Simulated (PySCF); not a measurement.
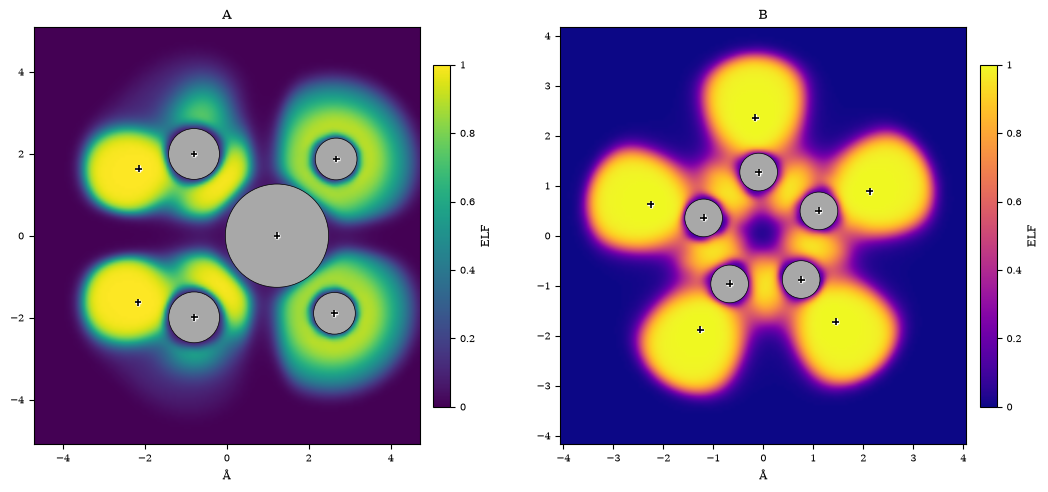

The electron localisation function of 2 systems, each on a plane through atoms (crosses mark nuclei in the plane; grey discs cover the cores).

All numbers below come from PySCF, CAM-B3LYP/def2-SVPD, SCF density, gas phase, scalar-relativistic core potentials on the heavy atoms.

System 1: Cl$_{4}$H$_{6}$HfP$_{2}$ (cis-Hf(PH3)2Cl4), the plane of atoms Hf1, P7 and H8. Geometry: PBE0-D3(BJ)/def2-SVP; core potentials replace the inner electrons of Hf.

```json
{"atom": "Hf", "x (Å)": "-0.8136", "y (Å)": "0.1774", "z (Å)": "-1.0685"}
{"atom": "P", "x (Å)": "-1.1813", "y (Å)": "-0.5727", "z (Å)": "1.6475"}
{"atom": "H", "x (Å)": "-2.1906", "y (Å)": "0.1141", "z (Å)": "2.3659"}
{"atom": "H", "x (Å)": "-0.1186", "y (Å)": "-0.4152", "z (Å)": "2.5746"}
{"atom": "H", "x (Å)": "-1.5401", "y (Å)": "-1.9077", "z (Å)": "1.9605"}
{"atom": "Cl", "x (Å)": "-0.1566", "y (Å)": "0.8548", "z (Å)": "-3.2299"}
{"atom": "P", "x (Å)": "1.9782", "y (Å)": "0.3721", "z (Å)": "-0.5933"}
{"atom": "H", "x (Å)": "2.5006", "y (Å)": "0.1188", "z (Å)": "0.7020"}
{"atom": "H", "x (Å)": "2.6077", "y (Å)": "1.6184", "z (Å)": "-0.8339"}
{"atom": "H", "x (Å)": "2.8388", "y (Å)": "-0.4749", "z (Å)": "-1.3346"}
{"atom": "Cl", "x (Å)": "-3.1605", "y (Å)": "-0.0876", "z (Å)": "-1.1610"}
{"atom": "Cl", "x (Å)": "-0.6207", "y (Å)": "2.2737", "z (Å)": "0.1105"}
{"atom": "Cl", "x (Å)": "-0.1126", "y (Å)": "-2.1232", "z (Å)": "-1.1177"}
```

System 2: C$_{9}$H$_{7}$O$_{2}$Ru (SMILES [O+]#[C-]->[Ru+2]12345(<-[C-]#[O+])(<-[CH]#[CH]->1)<-[cH]1[cH]->2[cH]->3[cH-]->4[cH]->51) (charge +1), the plane of atoms C5, C6 and H11. Geometry: PBE0-D3(BJ)/def2-SVP; core potentials replace the inner electrons of Ru.

```tsv
atom	x (Å)	y (Å)	z (Å)
Ru	0.0794	0.2184	-0.4060
C	0.3300	-1.1873	1.3306
C	-0.9905	-0.6305	1.3809
C	-0.8704	0.7737	1.5350
C	0.5258	1.1058	1.5510
C	1.2586	-0.1218	1.4567
H	0.5752	-2.2445	1.2349
H	-1.9225	-1.1920	1.3229
H	-1.6961	1.4804	1.6239
H	0.9501	2.0990	1.6946
H	2.3447	-0.2190	1.4740
C	1.6445	0.5428	-1.4220
O	2.6044	0.7362	-1.9952
C	-0.7500	1.6585	-1.3151
O	-1.2573	2.5397	-1.8185
C	-0.0900	-1.5175	-1.7879
C	-1.2212	-0.9993	-1.7345
H	0.6938	-2.2014	-2.0893
H	-2.2713	-0.8476	-1.9515
```

Match each panel to its system.

Panel A is system 1, Cl$_{4}$H$_{6}$HfP$_{2}$: the plane holds Hf, P, H and Cl. Hf–Cl (2.36 Å): the ELF peaks at about 0.85 in the valence shell of Cl, 0.8 Å from its nucleus, and is about 0.35 at the midpoint. Panel B is system 2, C$_{9}$H$_{7}$O$_{2}$Ru: the plane holds C and H.

Of two timed runs behind this (TDDFT CAM-B3LYP/def2-SVPD; inputs of 13 to 19 atoms), the shorter needed 4.5 min of wall time and the longer 12 min, on one thread of Intel Xeon at 2.7 GHz. The hosts were shared, so the times are rough.
